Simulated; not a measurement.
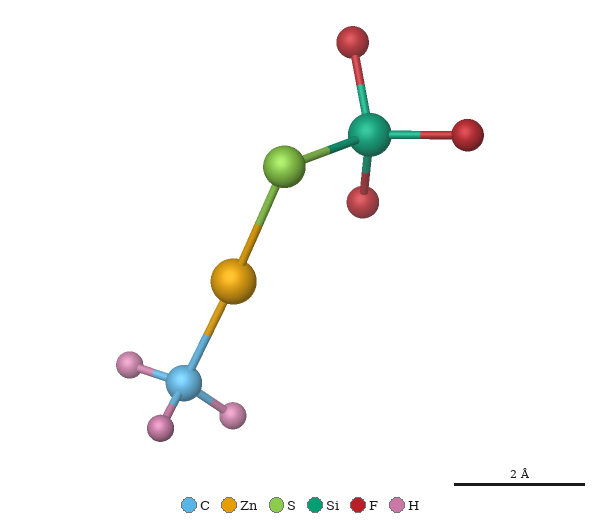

The picture shows the input geometry.

Input file:

```yaml
crystal:
  periodic: [false, false, false]
  atoms:
    - {symbol: C, position_ang: [0.697762, -2.351801, 0.053815]}
    - {symbol: Zn, position_ang: [0.860832, -0.435057, 0.194349]}
    - {symbol: S, position_ang: [1.198363, 1.736037, 0.391253]}
    - {symbol: Si, position_ang: [-0.753628, 2.217965, -0.074666]}
    - {symbol: F, position_ang: [-0.885283, 3.118143, -1.360902]}
    - {symbol: F, position_ang: [-1.498411, 2.990474, 1.078855]}
    - {symbol: F, position_ang: [-1.606647, 0.902999, -0.357938]}
    - {symbol: H, position_ang: [-0.032422, -2.603959, -0.717183]}
    - {symbol: H, position_ang: [1.656534, -2.801016, -0.210528]}
    - {symbol: H, position_ang: [0.362901, -2.773764, 1.002945]}
basis:
  gaussian: {orbitals: def2-SVP}
hamiltonian: {xc: {name: BLYP}, dispersion: d3bjatm}
md: {timestep: 1 fs, n_steps: 30, ensemble: nvt_nose_hoover, temperature: 300, initial_velocities: maxwell_boltzmann, seed: 279}
```

It was started with:

```sh
dft run in.yaml --threads 2 --pin off --events-out ev --progress --plain --max-ram 22528MiB --backend cpu
```

Output (its end):

```
mean field -76356.53024587 eV, -2806.0507302205 hartree, gradient 1.4e-5 eV, S^2 0.000000; 1 other end points of the search recorded, 0 dependent functions left out
the calculation of the forces begins
reference -76356.53061157 eV, -2806.0507436599 hartree; 48, 48 occupied and 90, 90 virtual orbitals, 1535 factors
md step    30: t =    30.00 fs  T =   245.1 K  F+E_penalty+E_count = -76357.07719553 eV  E_kin = 0.253427 eV  conserved = -76356.82541289 eV  (31 SCF iters, 3 dispersion substeps)
Total energy: -76357.07756124 eV, -2806.0708436894 hartree
Atom 0 at     0.668924    -2.385357     0.106539 Å, force     0.774586     0.012371    -0.110628 eV/Å
Atom 1 at     0.887114    -0.418860     0.116303 Å, force    -0.026773    -0.451698     0.225015 eV/Å
Atom 2 at     1.228531     1.753630     0.558968 Å, force    -0.944363    -0.043376    -0.670612 eV/Å
Atom 3 at    -0.789909     2.191854    -0.103336 Å, force     0.588390     0.677581     1.286442 eV/Å
Atom 4 at    -0.860489     3.052951    -1.489138 Å, force    -0.110830    -0.241088     0.458524 eV/Å
Atom 5 at    -1.446255     3.059344     1.149586 Å, force     0.100491    -0.468809    -1.159240 eV/Å
Atom 6 at    -1.752824     0.880040    -0.323823 Å, force     0.350708     0.179157    -0.015006 eV/Å
Atom 7 at    -0.092386    -2.694121    -0.649136 Å, force     0.284164    -0.079007     0.293996 eV/Å
Atom 8 at     1.668570    -2.884176    -0.064157 Å, force    -0.583212     0.319425    -0.332108 eV/Å
Atom 9 at     0.405888    -2.719834     1.127838 Å, force    -0.433162     0.095444     0.023617 eV/Å
Dipole moment:     0.263049    -0.545959    -0.075786 e Å
```

Self-consistency was reached.

Cost: the run behind this (10 atoms in its input) took 89 s on 2 threads of AMD EPYC 7R13. The host was shared, so the time is rough. The program was a development build.
